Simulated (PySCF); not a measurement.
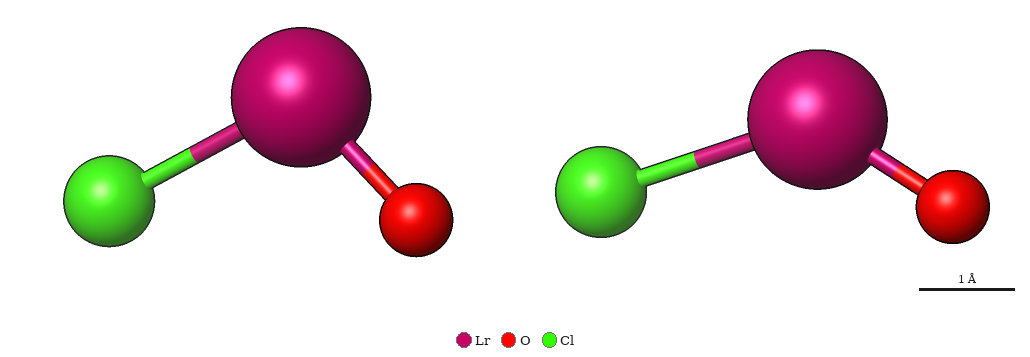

Two geometries of LrOCl, drawn at one scale. One is the start of a relaxation, the other its converged end. A ball-and-stick model, seen at a tilt.

The calculation used RKS PBE0, Lr Stuttgart RSC 1997 with ECP60, O def2-SVP, Cl def2-SVP; non-relativistic Hamiltonian with scalar-relativistic core potentials; density fitting (PySCF). Settings: symmetry kept (Cs).

### Which of the two is the end point?

The left one is the relaxed one. The energy falls by 0.347 eV in 6 geometry steps. The largest force component goes from 2.8 to 0.015 eV/Å. The largest move after the best rigid fit is that of the O atom, 0.28 Å. Largest moves by element: O 0.28 Å, Cl 0.28 Å, Lr 0.23 Å. Near-neighbour distances that change, for instance: Cl–Lr 2.580 → 2.445 Å, Lr–O 1.786 → 1.832 Å. Bond angles that change, for instance: O–Lr–Cl 131.8° → 108.6°.

Timing: the PySCF run behind this (3 atoms in its input) needed 24 s (wall time) on 2 threads of AMD EPYC 9R45 (Zen 5). The host was shared with other jobs, which can slow a run.
